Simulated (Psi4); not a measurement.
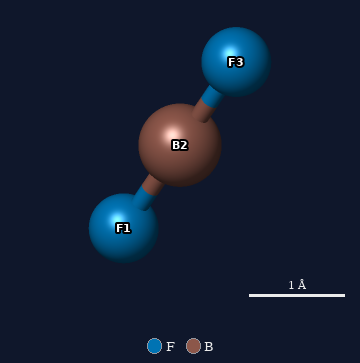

Figure 1. The structure as given in the input (ball-and-stick view, seen at an oblique angle; atoms are numbered from 1 in the order of the input). Bond lengths as drawn: B–F 1.23 Å.

## Geometry relaxation, with input and output: BF2 (charge +1) (part 1 of 3)

- system: BF2, charge +1, SMILES F[B+]F
- method: MP2/def2-SVPD, RHF (Psi4 1.11)

The geometry comes from this level: PBE0-D4/def2-TZVP.

**Log**
```
Psi4 1.11 release

gradient() will perform analytic gradient computation.
    SCF Algorithm Type (re)set to DF.

   => Loading Basis Set <=

    Name: DEF2-SVPD
    Role: ORBITAL
    Keyword: BASIS

         ---------------------------------------------------------
                                   SCF
                              RHF Reference
                        1 Threads,   1525 MiB Core
         ---------------------------------------------------------

  ==> Geometry <==

    Molecular point group: c1
    Full point group: C_inf_v

    Geometry (in Angstrom), charge = 1, multiplicity = 1:

       Center              X                  Y                   Z               Mass
    ------------   -----------------  -----------------  -----------------  -----------------
         F            0.000003724243     0.000000270113     1.226448694770    18.998403162730
         B            0.000003724243     0.000000270113     0.000001042197    11.009305360000
         F           -0.000005882390    -0.000000426640    -1.226449298708    18.998403162730

  Running in c1 symmetry.

  Rotational constants: A = ************  B =      0.29495  C =      0.29495 [cm^-1]
  Rotational constants: A = ************  B =   8842.41960  C =   8842.41960 [MHz]
  Nuclear repulsion =   56.306969287117809

  Charge       = 1
  Multiplicity = 1
  Electrons    = 22
  Nalpha       = 11
  Nbeta        = 11

  ==> Algorithm <==

  SCF Algorithm Type is DF.
  DIIS enabled.
  MOM disabled.
  Fractional occupation disabled.
  Guess Type is SAD.
  Energy threshold   = 1.00e-10
  Density threshold  = 1.00e-10
  Integral threshold = 1.00e-12

  ==> Primary Basis <==

  Basis Set: DEF2-SVPD
    Blend: DEF2-SVPD
    Number of shells: 26
    Number of basis functions: 66
    Number of Cartesian functions: 72
    Spherical Harmonics?: true
    Max angular momentum: 2

   => Loading Basis Set <=

    Name: (DEF2-SVPD AUX)
    Role: JKFIT
    Keyword: DF_BASIS_SCF

  ==> Integral Setup <==

  DFHelper Memory: AOs need 0.009 GiB; user supplied 1.118 GiB.
  SCF_SUBTYPE=INCORE selected. In-core MEM_DF algorithm will be used.
  Using in-core AOs.

  ==> MemDFJK: Density-Fitted J/K Matrices <==

    J tasked:                   Yes
    K tasked:                   Yes
    wK tasked:                   No
    Memory [MiB]:              1144
    Algorithm:                 Core
    Schwarz Cutoff:           1E-12
    Mask sparsity (%):       0.2296
    Fitting Condition:        1E-10

   => Auxiliary Basis Set <=

  Basis Set: (DEF2-SVPD AUX)
    Blend: DEF2-UNIVERSAL-JKFIT
    Number of shells: 75
    Number of basis functions: 229
    Number of Cartesian functions: 275
    Spherical Harmonics?: true
    Max angular momentum: 4

  Minimum eigenvalue in the overlap matrix is 4.1138997747E-04.
  Reciprocal condition number of the overlap matrix is 7.4557313377E-05.
    Using symmetric orthogonalization.

  ==> Pre-Iterations <==

  SCF Guess: Superposition of Atomic Densities via on-the-fly atomic UHF (no occupation information).

   -------------------------
    Irrep   Nso     Nmo
   -------------------------
     A         66      66
   -------------------------
    Total      66      66
   -------------------------

  ==> Iterations <==

                           Total Energy        Delta E     RMS |[F,P]|

   @DF-RHF iter SAD:  -222.83614753316110   -2.22836e+02   0.00000e+00
   @DF-RHF iter   1:  -223.06564051528511   -2.29493e-01   6.04777e-03 ADIIS/DIIS
   @DF-RHF iter   2:  -223.11525520731522   -4.96147e-02   3.47261e-03 ADIIS/DIIS
   @DF-RHF iter   3:  -223.13150500959895   -1.62498e-02   5.00701e-04 ADIIS/DIIS
   @DF-RHF iter   4:  -223.13188239061560   -3.77381e-04   7.54457e-05 DIIS
   @DF-RHF iter   5:  -223.13190167173477   -1.92811e-05   2.14026e-05 DIIS
   @DF-RHF iter   6:  -223.13190387336863   -2.20163e-06   3.75128e-06 DIIS
   @DF-RHF iter   7:  -223.13190394450223   -7.11336e-08   3.24287e-07 DIIS
   @DF-RHF iter   8:  -223.13190394483732   -3.35092e-10   3.70941e-08 DIIS
   @DF-RHF iter   9:  -223.13190394484116   -3.83693e-12   2.04773e-09 DIIS
   @DF-RHF iter  10:  -223.13190394484127   -1.13687e-13   7.78356e-10 DIIS
   @DF-RHF iter  11:  -223.13190394484121    5.68434e-14   2.30356e-10 DIIS
   @DF-RHF iter  12:  -223.13190394484101    1.98952e-13   1.40519e-11 DIIS
  Energy and wave function converged.

  ==> Post-Iterations <==

    Orbital Energies [Eh]
    ---------------------

    Doubly Occupied:

       1A    -26.710650     2A    -26.710529     3A     -8.181296
       4A     -2.020031     5A     -2.013462     6A     -1.177920
       7A     -1.175496     8A     -1.102786     9A     -1.102786
      10A     -1.047184    11A     -1.047184

    Virtual:

      12A     -0.188989    13A     -0.141881    14A     -0.141881
      15A     -0.028182    16A     -0.024869    17A      0.009343
      18A      0.009343    19A      0.018124    20A      0.018124
      21A      0.026987    22A      0.067463    23A      0.067463
      24A      0.173213    25A      0.200872    26A      0.227650
      27A      0.227650    28A      0.257541    29A      0.257541
      30A      0.346552    31A      0.384794    32A      0.419282
      33A      0.457422    34A      0.457422    35A      0.495596
      36A      0.495596    37A      0.689901    38A      0.689901
      39A      0.707693    40A      0.822726    41A      0.822726
      42A      0.825825    43A      1.007302    44A      1.106966
      45A      1.106966    46A      1.287485    47A      1.287485
      48A      1.507386    49A      1.507386    50A      1.593032
      51A      1.593032    52A      1.718279    53A      1.741957
      54A      1.872147    55A      1.934008    56A      2.417371
      57A      3.304860    58A      3.304860    59A      3.321131
      60A      3.321131    61A      3.338019    62A      3.338019
      63A      3.832147    64A      3.832147    65A      4.091835
      66A      4.524243

    Final Occupation by Irrep:
              A
    DOCC [    11 ]
    NA   [    11 ]
    NB   [    11 ]

  @DF-RHF Final Energy:  -223.13190394484101

   => Energetics <=

    Nuclear Repulsion Energy =             56.3069692871178091
    One-Electron Energy =                -414.2990969621877184
    Two-Electron Energy =                 134.8602237302289097
    Total Energy =                       -223.1319039448410138

Computation Completed

Properties will be evaluated at   0.000000,   0.000000,   0.000000 [a0]

Properties computed using the SCF density matrix

 Multipole Moments:

 ------------------------------------------------------------------------------------
     Multipole            Electronic (a.u.)      Nuclear  (a.u.)        Total (a.u.)
 ------------------------------------------------------------------------------------

 L = 1.  Multiply by 2.5417464519 to convert [e a0] to [Debye]
 Dipole X            :          0.0000136           -0.0000015            0.0000121
 Dipole Y            :          0.0000010           -0.0000001            0.0000009
 Dipole Z            :          0.0000062           -0.0000004            0.0000058
 Magnitude           :                                                    0.0000134

 ------------------------------------------------------------------------------------

	total time  =          1 seconds =       0.02 minutes

  //>>>>>>>>>>>>>>>>>>>>>>>>>>>>>>>>>>>//
  //               DFMP2               //
  //<<<<<<<<<<<<<<<<<<<<<<<<<<<<<<<<<<<//

   => Loading Basis Set <=

    Name: (DEF2-SVPD AUX)
    Role: RIFIT
    Keyword: DF_BASIS_MP2

	 --------------------------------------------------------
	                          DF-MP2
	      2nd-Order Density-Fitted Moller-Plesset Theory
	              RMP2 Wavefunction,   1 Threads

	 --------------------------------------------------------

   => Auxiliary Basis Set <=

  Basis Set: (DEF2-SVPD AUX)
    Blend: DEF2-SVPD-RI
    Number of shells: 60
    Number of basis functions: 192
    Number of Cartesian functions: 225
    Spherical Harmonics?: true
    Max angular momentum: 3

	 --------------------------------------------------------
	                 NBF =    66, NAUX =   192
	 --------------------------------------------------------
	   CLASS    FOCC     OCC    AOCC    AVIR     VIR    FVIR
	   PAIRS       3      11       8      55      55       0
	 --------------------------------------------------------

  DFHelper Memory: AOs need 0.009 GiB; user supplied 1.118 GiB.
  SCF_SUBTYPE=INCORE selected. In-core MEM_DF algorithm will be used.
  Using in-core AOs.

         ------------------------------------------------------------
                                     CPHF
         ------------------------------------------------------------

  ==> Geometry <==

    Molecular point group: c1
    Full point group: C_inf_v

    Geometry (in Angstrom), charge = 1, multiplicity = 1:

       Center              X                  Y                   Z               Mass
    ------------   -----------------  -----------------  -----------------  -----------------
         F            0.000003724243     0.000000270113     1.226448694770    18.998403162730
         B            0.000003724243     0.000000270113     0.000001042197    11.009305360000
         F           -0.000005882390    -0.000000426640    -1.226449298708    18.998403162730

  Nuclear repulsion =   56.306969287117809
  Reference energy  = -223.131903944841014

  ==> Basis Set <==

  Basis Set: DEF2-SVPD
    Blend: DEF2-SVPD
    Number of shells: 26
    Number of basis functions: 66
    Number of Cartesian functions: 72
    Spherical Harmonics?: true
    Max angular momentum: 2

   Number of roots    =         1
   Preconditioning    =    JACOBI
   Convergence cutoff =     1E-06
   Maximum iterations =       100

   => Auxiliary Basis Set <=

  Basis Set: (DEF2-SVPD AUX)
    Blend: DEF2-UNIVERSAL-JKFIT
    Number of shells: 75
    Number of basis functions: 229
    Number of Cartesian functions: 275
    Spherical Harmonics?: true
    Max angular momentum: 4

  ==> CPHF Iterations <==

  => Iterations <=

             Iter  Converged  Remaining    Residual
  CGR           1          0          1   1.224E-01
  CGR           2          0          1   2.266E-02
  CGR           3          0          1   5.776E-03
  CGR           4          0          1   9.109E-04
  CGR           5          0          1   8.279E-05
  CGR           6          0          1   7.190E-06
  CGR           7          1          0   8.503E-07

    CGRSolver converged.

  ==> DFCorrGrad: Density-Fitted Correlated Gradients <==

    Integrals threads:           1
    Memory [GiB]:            1.118
    Schwarz Cutoff:          0E+00
    Fitting Condition:       1E-10

   => Auxiliary Basis Set <=

  Basis Set: (DEF2-SVPD AUX)
    Blend: DEF2-UNIVERSAL-JKFIT
    Number of shells: 75
    Number of basis functions: 229
    Number of Cartesian functions: 275
    Spherical Harmonics?: true
    Max angular momentum: 4

	-----------------------------------------------------------
	 ==================> DF-MP2 Energies <====================
	-----------------------------------------------------------
	 Reference Energy          =    -223.1319039448410138 [Eh]
	 Singles Energy            =      -0.0000000000000000 [Eh]
	 Same-Spin Energy          =      -0.1241274139655945 [Eh]
	 Opposite-Spin Energy      =      -0.3223199655191662 [Eh]
	 Correlation Energy        =      -0.4464473794847607 [Eh]
	 Total Energy              =    -223.5783513243257801 [Eh]
	-----------------------------------------------------------
	 ================> DF-SCS-MP2 Energies <==================
	-----------------------------------------------------------
	 SCS Same-Spin Scale       =       0.3333333333333333 [-]
	 SCS Opposite-Spin Scale   =       1.2000000000000000 [-]
	 SCS Same-Spin Energy      =      -0.0413758046551982 [Eh]
	 SCS Opposite-Spin Energy  =      -0.3867839586229994 [Eh]
	 SCS Correlation Energy    =      -0.4281597632781976 [Eh]
	 SCS Total Energy          =    -223.5600637081192019 [Eh]
	-----------------------------------------------------------

  -Total Gradient:
     Atom            X                  Y                   Z
    ------   -----------------  -----------------  -----------------
       1       -0.000000296318    -0.000000021491    -0.019099555594
       2        0.000000443059     0.000000032134     0.000003708099
       3       -0.000000146742    -0.000000010643     0.019095847495

	total time  =          0 seconds =       0.00 minutes

    			-----------------------------------------

    			 OPTKING 3.0: for geometry optimizations

    			        with contributions from

    			-----------------------------------------

	                            ===> Fragment 1 <==

	 Z (Atomic Numbers)          Masses                          Geom
	       9.000000            18.998403          0.00000704  0.00000051  2.31765214
	       5.000000            11.009305          0.00000704  0.00000051  0.00000197
	       9.000000            18.998403         -0.00001112 -0.00000081 -2.31765328

	 - Coordinate -           - BOHR/RAD -       - ANG/DEG -
	 R(1,2)           =         2.317650           1.226448
	 R(2,3)           =         2.317655           1.226450
	 L(1,2,3)         =         3.141600         180.000449
	 l(1,2,3)         =         3.141593         180.000033

	        --- Internal Coordinate Step in ANG or DEG, aJ/ANG or AJ/DEG ---
	-------------------------------------------------------------------------------
	           Coordinate      Previous         Force          Change          New
	           ----------      --------        ------          ------        ------
	               R(1,2)       1.22645        0.15736        0.01091       1.23736
	               R(2,3)       1.22645        0.15733        0.01091       1.23736
	             L(1,2,3)     180.00045       -0.00000       -0.00016     180.00029
	             l(1,2,3)     180.00003       -0.00000       -0.00001     180.00002
	-------------------------------------------------------------------------------

	                                 ==> Convergence Check <==

	Measures of convergence in internal coordinates in au.

	Criteria marked as inactive (o), active & met (*), and active & unmet ( ).

	----------------------------------------------------------------------------------------------~
	   Step    Total Energy     Delta E     Max Force     RMS Force      Max Disp      RMS Disp   ~
	----------------------------------------------------------------------------------------------~
	  Convergence Criteria     1.00e-06 *    3.00e-04 *             o    1.20e-03 *             o~
	----------------------------------------------------------------------------------------------~
	     1    -223.57835132   -2.24e+02      1.91e-02      1.35e-02 o    2.06e-02      1.46e-02 o  ~
	----------------------------------------------------------------------------------------------

Next Geometry in Ang
	Fragment 1 (Ang)

	    F   0.0000043175   0.0000003131   1.2373555459
	    B   0.0000026233   0.0000001903   0.0000003812
	    F  -0.0000053746  -0.0000003898  -1.2373554889

    Structure for next step:
    Molecular point group: c1
    Full point group: C_inf_v

    Geometry (in Angstrom), charge = 1, multiplicity = 1:

    F            0.000002450183     0.000000000000     1.237355438147
    B            0.000002450183     0.000000000000     0.000000273477
    F           -0.000003870029    -0.000000000000    -1.237355596623

gradient() will perform analytic gradient computation.
    SCF Algorithm Type (re)set to DF.

  ==> Geometry <==

    Molecular point group: c1
    Full point group: C_inf_v

    Geometry (in Angstrom), charge = 1, multiplicity = 1:

       Center              X                  Y                   Z               Mass
    ------------   -----------------  -----------------  -----------------  -----------------
         F            0.000002450183     0.000000000000     1.237355438147    18.998403162730
         B            0.000002450183     0.000000000000     0.000000273477    11.009305360000
         F           -0.000003870029    -0.000000000000    -1.237355596623    18.998403162730

  Running in c1 symmetry.

  Rotational constants: A = ************  B =      0.28977  C =      0.28977 [cm^-1]
  Rotational constants: A = ************  B =   8687.22572  C =   8687.22572 [MHz]
  Nuclear repulsion =   55.810658312662873

  Charge       = 1
  Multiplicity = 1
  Electrons    = 22
  Nalpha       = 11
  Nbeta        = 11

  ==> Algorithm <==

  SCF Algorithm Type is DF.
  DIIS enabled.
  MOM disabled.
  Fractional occupation disabled.
  Guess Type is READ.
  Energy threshold   = 1.00e-10
  Density threshold  = 1.00e-10
  Integral threshold = 1.00e-12

   => Loading Basis Set <=

    Name: DEF2-SVPD
    Role: ORBITAL
    Keyword: BASIS

  Reading orbitals from file scr/job.geom.74625.180.npy, no projection.

   => Auxiliary Basis Set <=

  Basis Set: (DEF2-SVPD AUX)
    Blend: DEF2-UNIVERSAL-JKFIT
    Number of shells: 75
    Number of basis functions: 229
    Number of Cartesian functions: 275
    Spherical Harmonics?: true
    Max angular momentum: 4

  Minimum eigenvalue in the overlap matrix is 4.3294553238E-04.
  Reciprocal condition number of the overlap matrix is 7.8700597155E-05.
    Using symmetric orthogonalization.

  ==> Pre-Iterations <==

  SCF Guess: Orbitals guess was supplied from a previous computation.
```

Run time: the Psi4 run behind this (3 atoms in its input) took 3.3 s on one thread of AMD EPYC 9R45 (Zen 5). Command: `psi4 -n 1 job.dat job.out`. The host was shared, so the time is rough.
